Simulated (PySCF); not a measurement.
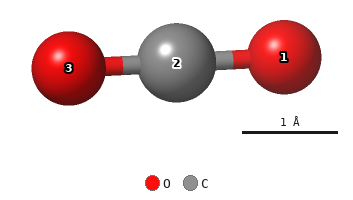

Figure 1. The structure as given in the input (ball-and-stick view, seen at a tilt; atoms are numbered from 1 in the order of the input). Bond lengths as drawn: C–O 1.16 Å.

# Excited-state calculation of CO$_{2}$

CO$_{2}$, SMILES O=C=O, computed with TDDFT PBE/def2-TZVPD, vertical, gas phase, core orbitals frozen in the response (PySCF 2.14.0).

The geometry comes from this level: PBE0-D3(BJ)/def2-TZVP.

## The input
```
{"job": {"kind": "uv", "xc": "PBE", "basis": "def2-TZVPD", "nstates": 3, "ntriplets": 0, "dynamic": true}, "charge": 0, "multiplicity": 1}
O      0.000000     0.000000    -1.156736
C     -0.000000    -0.000000    -0.000000
O      0.000000    -0.000000     1.156736
```

The first line tells a small driver script what to run in PySCF; the rest is the geometry in Å.

Hardware: 2 threads of Intel Xeon (Sapphire Rapids), 64 GiB of memory available, shared host.

## Log
```
coarse grid: 3264 points
cycle   1  E = -188.3325843029  dE =  6.469e-01  |g| = 9.244e-01  |ddm| = 1.705e+00
cycle   2  E = -187.7698006097  dE =  5.628e-01  |g| = 2.013e+00  |ddm| = 1.397e+00
cycle   3  E = -188.4772830915  dE = -7.075e-01  |g| = 8.743e-02  |ddm| = 9.273e-01
cycle   4  E = -188.4786768015  dE = -1.394e-03  |g| = 3.652e-02  |ddm| = 7.772e-02
cycle   5  E = -188.4789527132  dE = -2.759e-04  |g| = 2.603e-03  |ddm| = 2.404e-02
cycle   6  E = -188.4789537280  dE = -1.015e-06  |g| = 4.395e-04  |ddm| = 2.517e-03
final grid: 33624 points
cycle   7  E = -188.4793878089  dE =  9.734e-06  |g| = 1.710e-02  |ddm| = 5.209e-02
cycle   8  E = -188.4791883040  dE =  1.995e-04  |g| = 3.833e-02  |ddm| = 2.251e-02
cycle   9  E = -188.4794342918  dE = -2.460e-04  |g| = 9.231e-04  |ddm| = 1.637e-02
cycle  10  E = -188.4794344598  dE = -1.680e-07  |g| = 1.912e-04  |ddm| = 6.348e-04
cycle  11  E = -188.4794344667  dE = -6.923e-09  |g| = 4.643e-06  |ddm| = 1.102e-04
cycle  12  E = -188.4794344667  dE = -2.643e-12  |g| = 8.062e-07  |ddm| = 6.933e-06
```

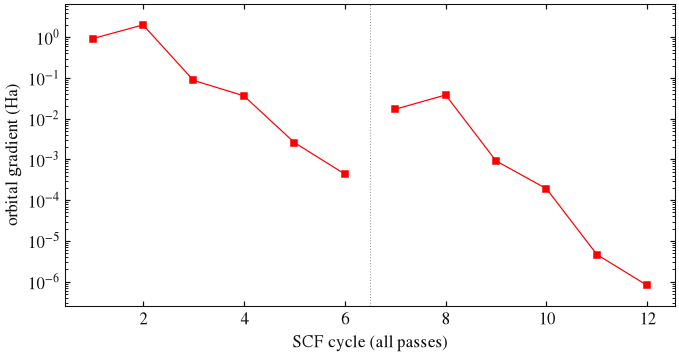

Figure 2. Convergence of the self-consistent field: orbital gradient against the SCF cycle. The dotted line marks the change from a coarse to the final integration grid. The first 6 cycles use a coarse grid, the final grid takes over at cycle 7, and the field converges after 12 cycles in all.

```
converged SCF energy = -188.4794344667

Static polarisability (au): isotropic 17.607, principal 13.185 13.185 26.451

Singlet excitations
state   eV       nm        f      main configurations
  1   8.2823    149.7   0.00000   H-1->L 0.95
  2   8.2823    149.7   0.00000   H->L 0.95
  3   8.8595    139.9   0.00000   H-1->L+2 0.28, H->L+1 0.28, H->L+2 0.22
```

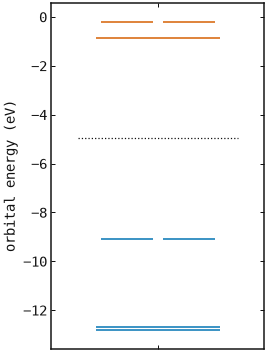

Figure 3. Orbital energies near the frontier; the dotted line parts filled from empty levels, and levels within 0.02 eV of each other stand side by side. Highest filled −9.08 eV, lowest empty −0.86 eV, 8.22 eV apart.

## Summary

```json
{"quantity": "outcome", "value": "converged"}
{"quantity": "total energy", "value": "−188.479434 hartree"}
{"quantity": "HOMO", "value": "−9.08 eV"}
{"quantity": "LUMO", "value": "−0.86 eV"}
{"quantity": "dipole moment", "value": "0.00 D"}
{"quantity": "mean polarisability", "value": "17.61 a.u."}
{"quantity": "lowest excitation", "value": "8.28 eV"}
{"quantity": "wall time", "value": "2.4 s (CPU time 5.4 s)"}
{"quantity": "peak memory", "value": "0.37 GiB"}
```
